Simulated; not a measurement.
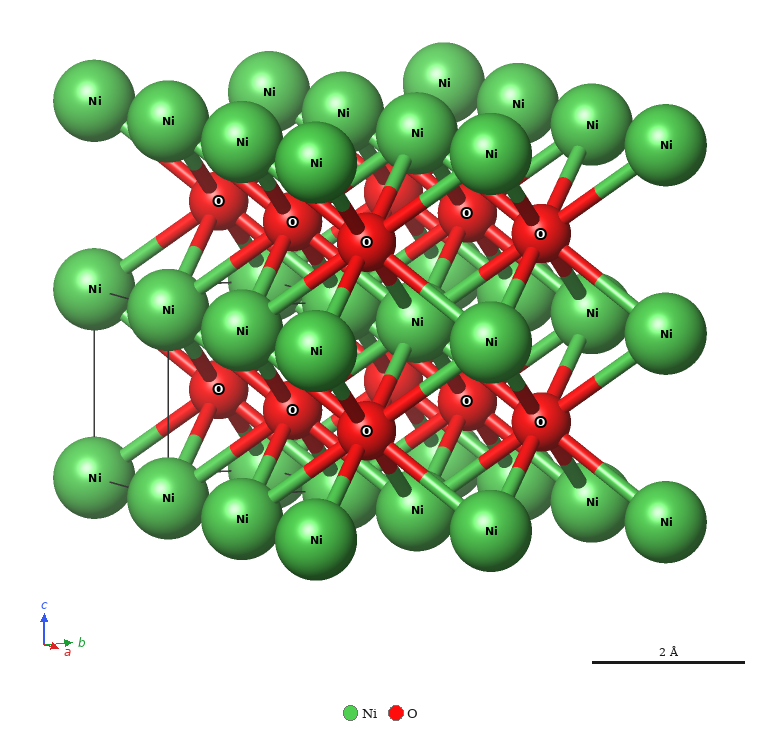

*The structure as given in the input (ball-and-stick view of the cell of the calculation, repeated 3 × 2 × 2, seen slightly off an axis).*

Single-point calculation, with input and output: NiO (part 1 of 3)

The run: single-point calculation of NiO (2 atoms in the cell). Method and program: DFT PBEsol+U, spin-orbit coupling, plane waves, PAW, Ueff = 1 eV on Ni atom 1 d.

The structure was built on a prototype by a generator; it need not be a known phase. It belongs to a series of runs on one base structure; here: spin-orbit coupling, direction held. Figures and captions count atoms from 1; the log counts them from 0 in places.

Input file:
```yaml
crystal:
  lattice:
    - [2.50461538, 0.0, 0.0]
    - [0.0, 2.50461538, 0.0]
    - [0.0, 0.0, 2.50461538]
  atoms:
    - { symbol: Ni, position: [0.0, 0.0, 0.0], spin: 2.0, spin_axis: [0.0, 0.0, 1.0] }
    - { symbol: O, position: [0.5, 0.5, 0.5] }
basis:
  ecutwfc: 420
  ecutrho_ratio: 4
kpoints:
  mp_grid: { grid: [7, 7, 7] }
hamiltonian:
  xc: pbesol
  hubbard:
    sites:
      - { site: 0, l: d, u_eff: 1.0, starting_ns: [{ occupation_matrix: s0 }] }
    occupation_matrices:
      s0:
        spinor_matrix:
          - [[0.97, 0.0], [0.0, 0.0], [0.0, 0.0], [0.0, 0.0], [0.0, 0.0], [0.0, 0.0], [0.0, 0.0], [0.0, 0.0], [0.0, 0.0], [0.0, 0.0]]
          - [[0.0, 0.0], [0.97, 0.0], [0.0, 0.0], [0.0, 0.0], [0.0, 0.0], [0.0, 0.0], [0.0, 0.0], [0.0, 0.0], [0.0, 0.0], [0.0, 0.0]]
          - [[0.0, 0.0], [0.0, 0.0], [0.97, 0.0], [0.0, 0.0], [0.0, 0.0], [0.0, 0.0], [0.0, 0.0], [0.0, 0.0], [0.0, 0.0], [0.0, 0.0]]
          - [[0.0, 0.0], [0.0, 0.0], [0.0, 0.0], [0.97, 0.0], [0.0, 0.0], [0.0, 0.0], [0.0, 0.0], [0.0, 0.0], [0.0, 0.0], [0.0, 0.0]]
          - [[0.0, 0.0], [0.0, 0.0], [0.0, 0.0], [0.0, 0.0], [0.97, 0.0], [0.0, 0.0], [0.0, 0.0], [0.0, 0.0], [0.0, 0.0], [0.0, 0.0]]
          - [[0.0, 0.0], [0.0, 0.0], [0.0, 0.0], [0.0, 0.0], [0.0, 0.0], [0.97, 0.0], [0.0, 0.0], [0.0, 0.0], [0.0, 0.0], [0.0, 0.0]]
          - [[0.0, 0.0], [0.0, 0.0], [0.0, 0.0], [0.0, 0.0], [0.0, 0.0], [0.0, 0.0], [0.02, 0.0], [0.0, 0.0], [0.0, 0.0], [0.0, 0.0]]
          - [[0.0, 0.0], [0.0, 0.0], [0.0, 0.0], [0.0, 0.0], [0.0, 0.0], [0.0, 0.0], [0.0, 0.0], [0.02, 0.0], [0.0, 0.0], [0.0, 0.0]]
          - [[0.0, 0.0], [0.0, 0.0], [0.0, 0.0], [0.0, 0.0], [0.0, 0.0], [0.0, 0.0], [0.0, 0.0], [0.0, 0.0], [0.97, 0.0], [0.0, 0.0]]
          - [[0.0, 0.0], [0.0, 0.0], [0.0, 0.0], [0.0, 0.0], [0.0, 0.0], [0.0, 0.0], [0.0, 0.0], [0.0, 0.0], [0.0, 0.0], [0.97, 0.0]]
    ns_hold: { iters: 8 }
scf:
  occupations: { method: gaussian, width: 0.05 }
  lower_state_search: "off"
  max_iter: 150
output:
  forces: true
  stress: true
  eigenvalues: true
  populations: true
  hubbard: { sites: [{ site: 0, l: d }] }
magnetization:
  noncollinear: true
  spin_orbit: true
  spin_locking: { lock_directions: true }
```

Machine: 2 threads of Arm Neoverse V2, 112 GiB of memory available, shared host.

Launched with:
```bash
dft run input.yaml --threads 2 --pin off --max-ram 3072MiB --backend cpu --events-out ev --progress --plain --runs-dir out
```

What the program printed:
```
Warning: output.stress: scf.convergence.dr2_threshold = 1e-7 eV (the SCF's general default) is looser than the 2e-10 eV advised for a printed stress (1e-10 eV for each atom of the cell: 2). What an SCF threshold leaves in a stress goes as its square root, and in the free energy as the threshold itself, and one threshold admits the most on a small cell: of the crystals measured, under no hybrid functional and no lock of the moments, on runs that ended without the residual-converged pass, on stresses that held no estimate of that error, the worst erred by over 100 MPa in a component at 1e-7 eV an atom and by under 5 at 1e-10. Set scf.convergence.dr2_threshold to 2e-10 eV or tighter. The threshold is an SCF's pass mark: one that does not reach it within its budget of iterations ends unconverged, or closes short of it on a stop that the run arms, and scf.convergence.dr2_threshold's page says what that costs each kind of run
Warning: output.stress: the lock of the moments that magnetization.spin_locking holds to the close lets an SCF meet its threshold on dr2 anywhere within the lock's freeze window, and the stress can move with the moments there: no threshold on dr2 bounds that. The window is the square root of the freeze energy over magnetization.spin_locking.lambda. Set magnetization.spin_locking.freeze_energy_tol to 1e-7 of magnetization.spin_locking.lambda or tighter (1e-7 eV at magnetization.spin_locking.lambda's default), and hold the SCF's own gates tight with it: the threshold on dr2 and, on a non-collinear run, whose gate on the magnetisation can be let go, scf.convergence.magnetization_residual_energy_tol, under 2e-7 eV over the cell's volume in cubic angstroms (a run under these bars is not thereby shown to hold its stress)
Ni: projections on atomic orbitals take those of the free atom [Ne] 3s2 3p6 3d8 4s2, of charge +0.00 (hamiltonian.pseudopotentials.projection_atoms); the dataset's partial waves leave at most 2.0e-9 of an orbital's norm unspanned inside its sphere
O: projections on atomic orbitals take those of the free atom [He] 2s2 2p4, of charge +0.00 (hamiltonian.pseudopotentials.projection_atoms); the dataset's partial waves leave at most 1.5e-11 of an orbital's norm unspanned inside its sphere
Engine: dft, aarch64-unknown-linux-gnu
Pseudopotentials: kind: paw_fr
Pseudopotential: Ni, paw_fr, valence charge 18, recommended cutoff 420 eV (normal), Ni.paw#standard-fr
Pseudopotential: O, paw_fr, valence charge 6, recommended cutoff 420 eV (normal), O.paw#standard-fr
Functional definition: PBEsol
  exchange = pbesol_x
  correlation = pbesol_c
Crystal: 2 atoms, lattice volume = 15.712 Å³
Basis set: ecut = 420 eV, 305 PW (Γ), exchange–correlation on 36×36×36 points (8 copies of the dense FFT grid, shifted against one another)
Bands: 32, of which v1, the nominal top of the filled ones, is band 24 counted from 1 (23 counted from 0)
Symmetry: 8 space group operations + 8 with time reversal
Magnetic group: BNS 123.345 (UNI 1005), of the structure as read, at distance tolerance 2.5e-5 Å
k-points: 40 of 343 (time reversal used)
Projection manifold: j_resolved (fully-relativistic pseudo-atomic orbitals)
Non-local potential: Ni, projectors of the file, l = 0: 3, l = 1: 4, l = 2: 6, l = 3: 2
Non-local potential: O, projectors of the file, l = 0: 2, l = 1: 4, l = 2: 2
PAW form: soft (Blöchl's): semilocal exchange-correlation on the pseudo side does not see the compensation charge
PAW frozen core: Ni, regenerated for the run's functional, and the local potential with it (the file was generated under x = pbe(κ = 0.804, μ = 0.2195149727645171), c = pbe(β = 0.06672455060314922))
PAW frozen core: O, regenerated for the run's functional, and the local potential with it (the file was generated under x = pbe(κ = 0.804, μ = 0.2195149727645171), c = pbe(β = 0.06672455060314922))
PAW one-centre angular grid: Ni, 590 points (default); XC on 64 Gauss nodes
PAW one-centre angular grid: O, 110 points (default); XC on 64 Gauss nodes
Initial density: superposition of atomic densities (chi_scale 0.1, normalization cell, long waves kept (reshape's long-wave potential 0.00 eV rms))
Starting moments: Σ|m| = 2 μB on 1 of 2 sites
Initial wavefunctions: pseudopotential atomic-orbital guess
Functional: x = pbesol(κ = 0.804, μ = 0.12345679012345678), c = pbesol(β = 0.046)
```

Run time: the run behind this (2 atoms in its input) needed 16 s of wall time on 2 threads of Arm Neoverse V2. The machine was shared, so the time is rough. The program was a development build.
